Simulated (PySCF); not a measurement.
**C4H9FGe: density, localisation and related maps**

Input file:

```
{"job": {"kind": "uv", "xc": "PBE0", "basis": "def2-SVPD", "nstates": 6, "ntriplets": 2}, "charge": 0, "multiplicity": 1}
F     -1.414520     1.486426     1.021583
C     -0.736088     1.205536    -0.162498
C     -1.120742    -0.183039    -0.649626
C     -0.393923    -1.220596     0.205463
C      1.108428    -0.934914     0.169441
Ge     1.203209     1.042606     0.300123
H     -1.036418     1.986073    -0.865119
H     -0.805556    -0.275132    -1.691773
H     -2.201867    -0.321978    -0.598292
H     -0.757162    -1.135662     1.231734
H     -0.611466    -2.230016    -0.147609
H      1.630913    -1.463181     0.964641
H      1.531865    -1.266271    -0.780219
H      2.128230     1.710556    -0.682177
H      1.470685     1.607583     1.662417
```

Launched as:

```sh
OMP_NUM_THREADS=1 python probes_run.py task.json out
```

Geometry: GFN2-xTB.

All numbers below come from PBE0/def2-SVPD, SCF density, gas phase (PySCF 2.14.0).

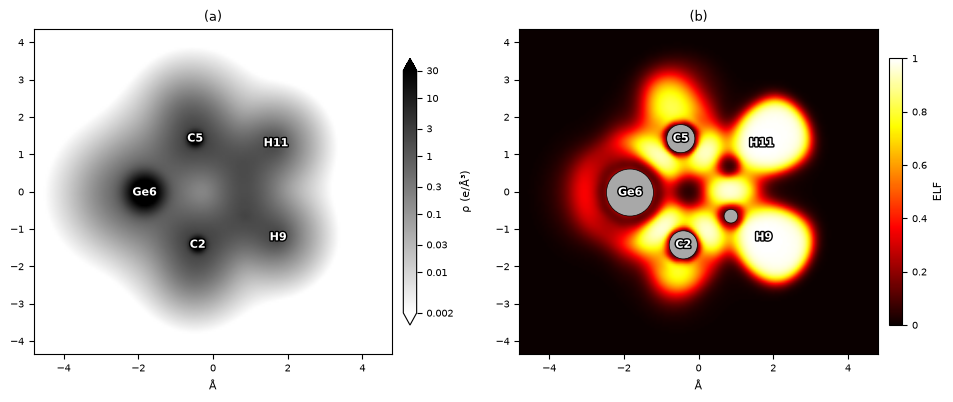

Figure 1. (a) total electron density; (b) ELF on the plane of atoms C2, Ge6 and C5. Grey discs cover the atomic cores in the ELF map.

Interpret the plot.

- Atoms in the plane: C, Ge and H.
- C–Ge (1.98 Å): ρ is about 0.84 e/Å³ halfway; the ELF peaks at about 0.90 in the valence shell of C, 0.7 Å from its nucleus, and is about 0.70 at the midpoint.

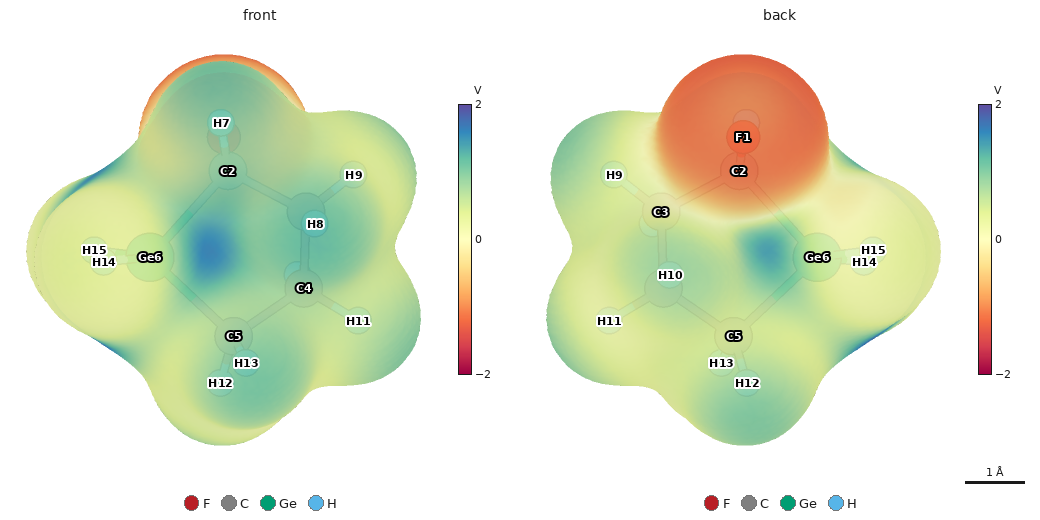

Figure 2. The molecular electrostatic potential painted on the density surface at 0.004 e/bohr³, seen from the front and from behind; the colour scale runs from red (negative) to blue (positive).

Where is the surface potential most negative and most positive?

The most negative region (about −1.3 V) lies over F1, the most positive (about +1.6 V) over Ge6.

What dipole moment does the calculation give?

Its dipole moment is 1.92 D.

Timing: the TDDFT PBE0/def2-SVPD run behind this (15 atoms in its input) needed 50 s of wall time on one thread of Intel Xeon Platinum 8488C, with a peak memory of 0.83 GiB. The host was shared with other jobs, which can slow a run.
